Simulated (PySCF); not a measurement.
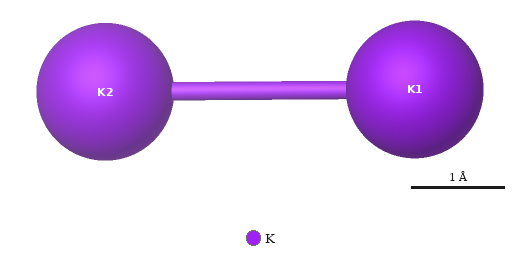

Fig. 1: The input geometry (ball-and-stick view, seen on its broad side; atoms are numbered from 1 in the order of the input). Sticks mark near contacts. Bond lengths as drawn: K–K 3.39 Å.

## Run report: K2, energy and gradient calculation

The run: energy and gradient calculation of K2. Method and program: HF/3-21G, RHF (PySCF 2.14.0).

The geometry comes from this level: GFN2-xTB. Figures and captions count atoms from 1; the log counts them from 0 in places.

Input file (job.py)
```python
import pyscf.grad
from pyscf import gto

molecule = gto.Mole()
molecule.atom = '''
K        0.000000       0.000000       0.000000
K        0.000000       0.000000       3.390500
'''
molecule.verbose = 4
molecule.basis = '3-21g'
molecule.max_memory = 1860
molecule.build()

mf = molecule.RHF()
mf.conv_tol = 1e-10
mf.kernel()
if not mf.converged:
    mf = mf.newton().run(mf.mo_coeff, mf.mo_occ)

energy = mf.e_tot
print('E = %.10f Eh' % energy)
grad = mf.Gradients().kernel()
dip = mf.dip_moment()
pop, q = mf.mulliken_pop()
```

Launched with:
```bash
OMP_NUM_THREADS=1 python job.py
```

Output
```
PySCF version 2.14.0

[INPUT] num. atoms = 2
[INPUT] num. electrons = 38
[INPUT] charge = 0
[INPUT] spin (= nelec alpha-beta = 2S) = 0
[INPUT] symmetry False subgroup None
[INPUT] Mole.unit = angstrom
[INPUT] Symbol           X                Y                Z      unit          X                Y                Z       unit  Magmom
[INPUT]  1 K      0.000000000000   0.000000000000   0.000000000000 AA    0.000000000000   0.000000000000   0.000000000000 Bohr   0.0
[INPUT]  2 K      0.000000000000   0.000000000000   3.390500000000 AA    0.000000000000   0.000000000000   6.407116425338 Bohr   0.0

nuclear repulsion = 56.3435992160802
number of shells = 18
number of NR pGTOs = 78
number of NR cGTOs = 34
basis = 3-21g
ecp = {}

******** <class 'pyscf.scf.hf.RHF'> ********
method = RHF
initial guess = minao
damping factor = 0
level_shift factor = 0
DIIS = <class 'pyscf.scf.diis.CDIIS'>
diis_start_cycle = 1
diis_space = 8
diis_damp = 0
SCF conv_tol = 1e-10
SCF conv_tol_grad = None
SCF max_cycles = 50
direct_scf = True
direct_scf_tol = 1e-13
Set gradient conv threshold to 1e-05
Initial guess from minao.
init E= -1191.45771859479
  HOMO = -0.122315623483359  LUMO = -0.0201086680606711  gap/eV = 2.78119
cycle= 1 E= -1192.29196817106  delta_E= -0.834  |g|= 0.019  |ddm|= 0.773
  HOMO = -0.137304420223926  LUMO = 0.00167904448594372  gap/eV = 3.78193
cycle= 2 E= -1192.29236513892  delta_E= -0.000397  |g|= 0.00468  |ddm|= 0.064
  HOMO = -0.136564791228769  LUMO = 0.00229613385743754  gap/eV = 3.77860
cycle= 3 E= -1192.29242775686  delta_E= -6.26e-05  |g|= 0.00124  |ddm|= 0.0284
  HOMO = -0.136213198537682  LUMO = 0.00254306389350994  gap/eV = 3.77575
cycle= 4 E= -1192.29243454879  delta_E= -6.79e-06  |g|= 0.000208  |ddm|= 0.0132
  HOMO = -0.1361972692255  LUMO = 0.00256148775048096  gap/eV = 3.77582
cycle= 5 E= -1192.29243475097  delta_E= -2.02e-07  |g|= 3.67e-05  |ddm|= 0.00334
  HOMO = -0.136206002299838  LUMO = 0.00255899890958003  gap/eV = 3.77599
cycle= 6 E= -1192.29243475587  delta_E= -4.89e-09  |g|= 1.09e-06  |ddm|= 0.000655
  HOMO = -0.136206179134428  LUMO = 0.00255893788518724  gap/eV = 3.77599
cycle= 7 E= -1192.29243475587  delta_E= -2.05e-12  |g|= 1.09e-07  |ddm|= 1.07e-05
  HOMO = -0.136206165473456  LUMO = 0.00255895831123704  gap/eV = 3.77599
Extra cycle  E= -1192.29243475587  delta_E= 1.14e-12  |g|= 3.49e-08  |ddm|= 9.87e-07
converged SCF energy = -1192.29243475587
E = -1192.2924347559 Eh

******** <class 'pyscf.grad.rhf.Gradients'> for <class 'pyscf.scf.hf.RHF'> ********
unit = Eh/Bohr
--------------- RHF gradients ---------------
         x                y                z
0 K    -0.0000000000     0.0000000000     0.0128236172
1 K     0.0000000000    -0.0000000000    -0.0128236172
----------------------------------------------
Dipole moment(X, Y, Z, Debye):  0.00000,  0.00000, -0.00000
 ** Mulliken pop  **
pop of  0 K 1s            1.99994
pop of  0 K 2s            1.99931
pop of  0 K 3s            2.00007
pop of  0 K 4s            0.52283
pop of  0 K 5s            0.43067
pop of  0 K 2px           1.99876
pop of  0 K 2py           1.99876
pop of  0 K 2pz           1.99870
pop of  0 K 3px           1.97308
pop of  0 K 3py           1.97308
pop of  0 K 3pz           1.97203
pop of  0 K 4px           0.03448
pop of  0 K 4py           0.03448
pop of  0 K 4pz           0.07133
pop of  0 K 5px          -0.00632
pop of  0 K 5py          -0.00632
pop of  0 K 5pz           0.00512
pop of  1 K 1s            1.99994
pop of  1 K 2s            1.99931
pop of  1 K 3s            2.00007
pop of  1 K 4s            0.52283
pop of  1 K 5s            0.43067
pop of  1 K 2px           1.99876
pop of  1 K 2py           1.99876
pop of  1 K 2pz           1.99870
pop of  1 K 3px           1.97308
pop of  1 K 3py           1.97308
pop of  1 K 3pz           1.97203
pop of  1 K 4px           0.03448
pop of  1 K 4py           0.03448
pop of  1 K 4pz           0.07133
pop of  1 K 5px          -0.00632
pop of  1 K 5py          -0.00632
pop of  1 K 5pz           0.00512
 ** Mulliken atomic charges  **
charge of    0K =      0.00000
charge of    1K =     -0.00000
```

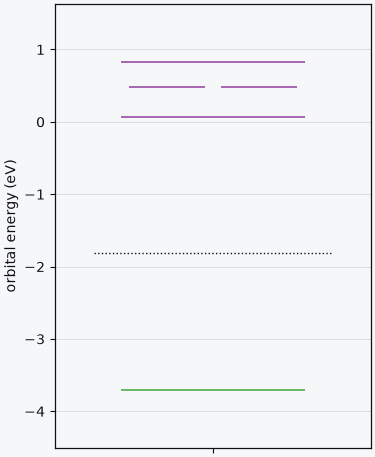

Fig. 2: Orbital energies near the frontier; the dotted line parts filled from empty levels, and levels within 0.02 eV of each other stand side by side. Highest filled −3.71 eV, lowest empty 0.07 eV, 3.78 eV apart.

Summary

| quantity | value |
| --- | --- |
| outcome | converged |
| total energy | −1192.292435 hartree |
| basis functions | 34 |
| largest force | 0.659 eV/Å |
| HOMO | −3.71 eV |
| LUMO | 0.07 eV |
| dipole moment | 0.00 D |
| hardware | 1 thread of Intel Xeon @ 2.50GHz (Skylake/Cascade Lake), 189 GiB of memory available, shared host |
| wall time | 3.6 s |
| peak memory | 0.11 GiB |
